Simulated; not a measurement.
## Run report: HfTe$_{2}$, single-point calculation

System: HfTe$_{2}$ (slab, 3 atoms in the cell).
Method: DFT, LDA, plane waves, PAW.

The geometry comes from this level: r2SCAN.

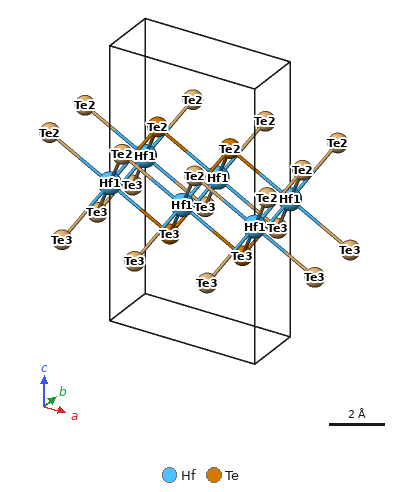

Fig. 1: The structure as given in the input (ball-and-stick view of the 2 × 1 repeat of the cell, with the vacuum cut short, seen slightly off an axis; neighbours outside the cell are drawn fainter; atoms are numbered from 1 in the order of the input).

**Outcome**

- outcome: refused by the program
- hardware: 4 threads of Intel Xeon @ 2.50GHz (Skylake/Cascade Lake), 128 GiB of memory available, shared host

**What went wrong**

Some settings of this run were drawn to be unusual or wrong. The program refused the input: “invalid value for `output.optics.sigma`: must be finite and > 0; got -0.1 eV”

**Input**
```yaml
crystal:
  lattice:
    - [4.0291931035, 0.0, 0.0]
    - [-2.0145965517, 3.4893835844, 0.0]
    - [0.0, 0.0, 31.3519144792]
  atoms:
    - { symbol: Hf, position: [0.0, 0.0, 0.2870638093] }
    - { symbol: Te, position: [0.3333333333, 0.6666666667, 0.342047055] }
    - { symbol: Te, position: [0.6666666667, 0.3333333333, 0.2320805636] }
  periodic: [true, true, false]
kpoints:
  mp_grid: { grid: [6, 6, 1] }
hamiltonian:
  xc: lda
scf:
  occupations: { method: fermi_dirac, width: 0.02 }
output:
  optics:
    e_range: [2, 10]
    de: 0.05
    sigma: -0.1
    scissors: 0
    scheme: gaussian
    drude_damping: 0.05
    bands: { spectra_wanted_up_to: 10 }
```

Launch command:
```bash
dft run input.yaml --threads 4 --pin off --max-ram 5529MiB --backend cpu --events-out ev --progress --plain --runs-dir out
```

**The program's output**
```
Error: invalid value for `output.optics.sigma`: must be finite and > 0; got -0.1 eV
```

The run behind this (3 atoms in its input) lasted 0.2 s of wall time on 4 threads of Intel Xeon Platinum 8259CL (Skylake/Cascade Lake). The machine was shared, so the time is rough. The program was a development build.
